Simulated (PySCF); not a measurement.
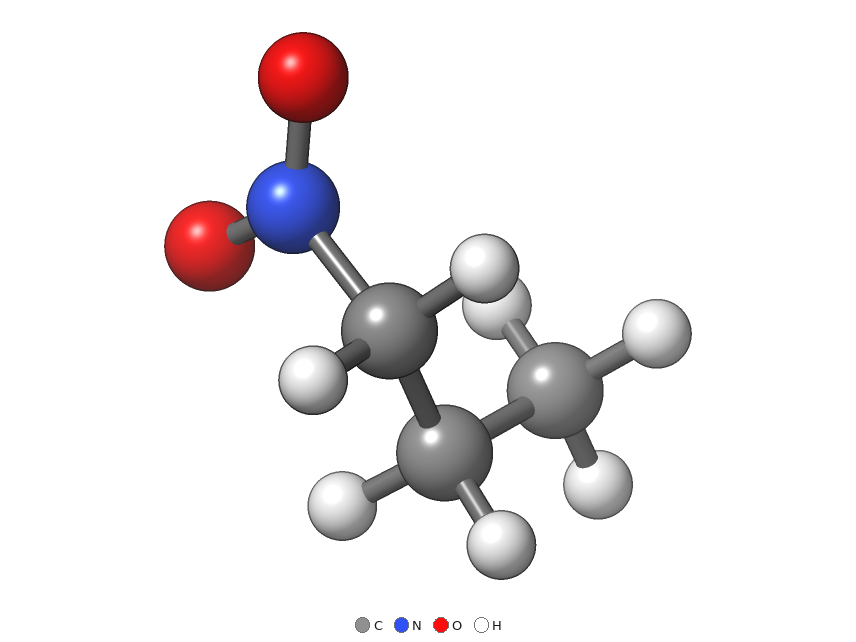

A ball-and-stick model of a molecule. Every bond is drawn as one stick, whatever its order.

The geometry was computed by an optimisation with PBE0-D3(BJ)/def2-SVP. No frequency run is at hand to confirm it as a minimum.

Description:

Formula C₃H₇NO₂. SMILES: `CCC[N+](=O)[O-]`. It has no ring. This geometry has C1 symmetry. Coordination: 3 C tetrahedral; 1 N trigonal planar.

The parts below concern this one geometry. Atoms keep their numbers from picture to picture.

## Geometry

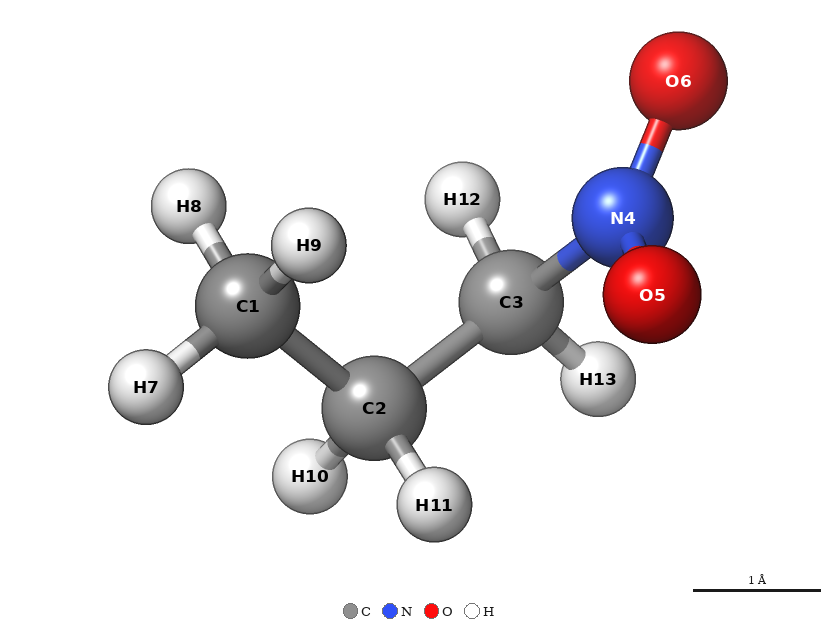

The atoms are numbered. No frequency run is at hand to confirm it as a minimum.

What are the angles C1–C2–C3, C1–C2–H11, C2–C1–H8, C2–C1–H9, C2–C3–H12, C3–C2–H10, C3–C2–H11, C3–N4–O5, C3–N4–O6, N4–C3–H12, N4–C3–H13, O5–N4–O6?

```csv
angle,degrees
C1–C2–C3,113.6
C1–C2–H11,110.4
C2–C1–H8,111.5
C2–C1–H9,111.0
C2–C3–H12,113.5
C3–C2–H10,106.9
C3–C2–H11,108.4
C3–N4–O5,117.5
C3–N4–O6,116.8
N4–C3–H12,105.2
N4–C3–H13,104.5
O5–N4–O6,125.7
```

## NMR shielding

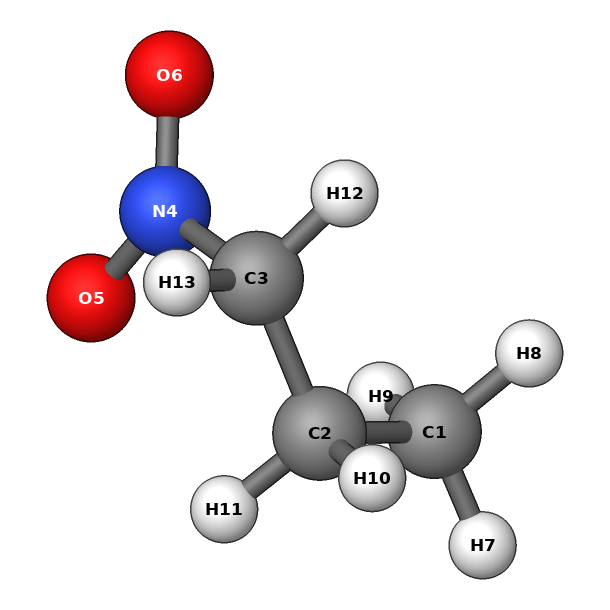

No frequency run is at hand to confirm it as a minimum. Level of theory: GIAO B3LYP/pcSseg-2 NMR shielding, non-relativistic, gas phase (PySCF 2.14.0). Principal shieldings σ11 ≤ σ22 ≤ σ33, span Ω = σ33 − σ11, skew κ = 3(σiso − σ22)/Ω.

Which C atom has the most anisotropic shielding?

Answer. C3, with a span of 91 ppm.

Give the shielding tensors of the C atoms.

| atom | σ11 | σ22 | σ33 | σiso | Ω | κ |
| --- | --- | --- | --- | --- | --- | --- |
| C1 | 151.3 | 165.1 | 182.2 | 166.2 | 30.9 | 0.11 |
| C2 | 148.0 | 153.3 | 163.0 | 154.7 | 15.0 | 0.29 |
| C3 | 57.0 | 90.2 | 148.0 | 98.4 | 91.0 | 0.27 |

Shieldings and span in ppm.

## Spin–spin coupling

No frequency run is at hand to confirm it as a minimum. Method: B3LYP/pcJ-1 indirect spin-spin coupling, non-relativistic, gas phase (PySCF 2.14.0). Isotopes: 13C, 1H, 15N, 17O.

Give the spin–spin coupling constants of these pairs, with the number of bonds between them: C3/N4, N4/O5, N4/O6, N4/H13, N4/H12, N4/H11, N4/H10.

| pair | bonds apart | J (Hz) |
| --- | --- | --- |
| C3, N4 | 1 | −8.9 |
| N4, O5 | 1 | −44.3 |
| N4, O6 | 1 | −44.3 |
| N4, H13 | 2 | 1.9 |
| N4, H12 | 2 | 0.9 |
| N4, H11 | 3 | −1.2 |
| N4, H10 | 3 | −7.8 |

## Levels of theory compared

No frequency run is at hand to confirm it as a minimum. Program: PySCF 2.14.0.

At this fixed geometry, give HOMO–LUMO gap (eV), dipole (D), HOMO energy (eV) at these levels: B3LYP/def2-SVPD; B3LYP/pcJ-1; B3LYP/pcSseg-2; PBE0/pcSseg-1.

```
          level  HOMO–LUMO gap (eV)  dipole (D)  HOMO energy (eV)
B3LYP/def2-SVPD                6.23        3.77             −8.47
    B3LYP/pcJ-1                6.30        3.66             −8.27
 B3LYP/pcSseg-2                6.27        3.76             −8.38
  PBE0/pcSseg-1                6.88        3.69             −8.57
```

## Excitation

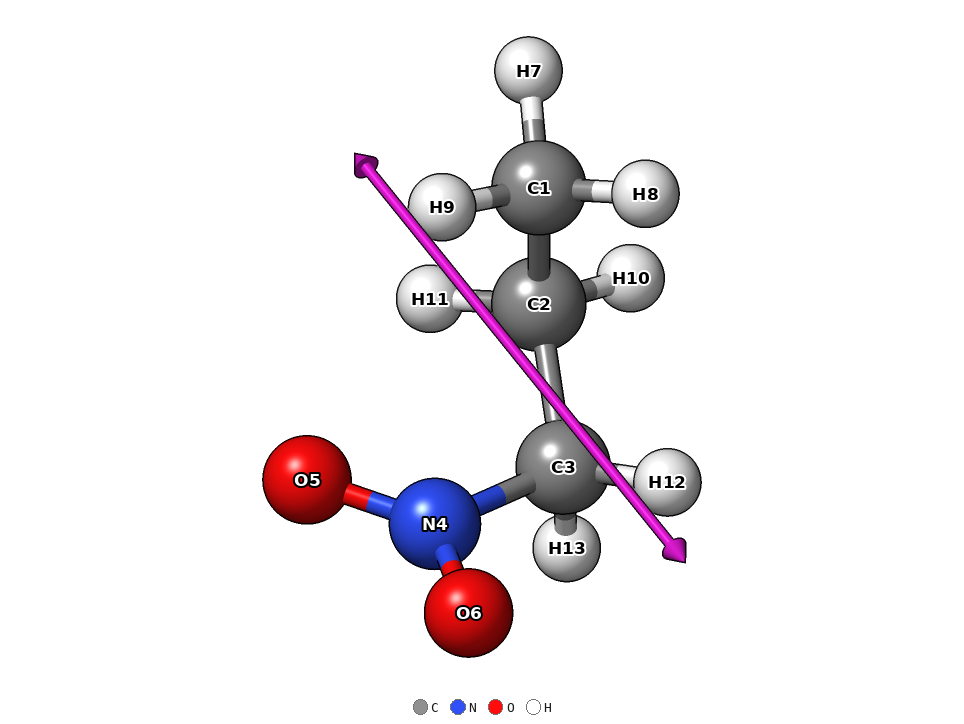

The double arrow shows the direction of the transition dipole to excited singlet state 4 (its length means nothing). No frequency run is at hand to confirm it as a minimum. Properties computed with TDDFT B3LYP/def2-SVPD, vertical, gas phase, core orbitals frozen in the response (PySCF 2.14.0).

Give its energy, strength and character.

Answer. 7.01 eV (177 nm), oscillator strength 0.12, mainly HOMO−2 → LUMO (weight 0.65); transition dipole 2.10 D.

Wall-clock times with 13 atoms in the input: PBE0/pcSseg-1 NMR shielding, 8.6 s; B3LYP/pcJ-1 indirect spin-spin coupling, 21 s; B3LYP/pcSseg-2 NMR shielding, 32 s; PBE0-D3(BJ)/def2-SVP geometry optimisation, 59 s; TDDFT B3LYP/def2-SVPD, 1.7 min. They ran on one thread of Intel Xeon 6975P-C. The times give a sense of scale, and aren't a controlled comparison. The hosts were shared with other jobs, which can slow a run.
